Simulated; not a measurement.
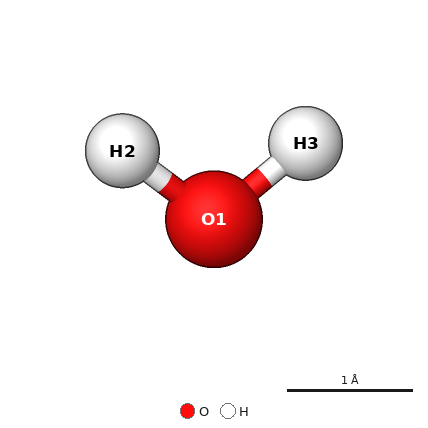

Computed geometry: PBE0-D4/def2-TZVP optimisation. No frequency run is at hand to confirm it as a minimum.

Estimate the angles H2–O1–H3.

| angle | degrees |
| --- | --- |
| H2–O1–H3 | 105.1 |

The PBE0-D4/def2-TZVP relaxation behind this (3 atoms in its input) took 0.5 s of wall time on 4 threads of Arm Neoverse V2. The host was shared with other jobs. The program was a development build.
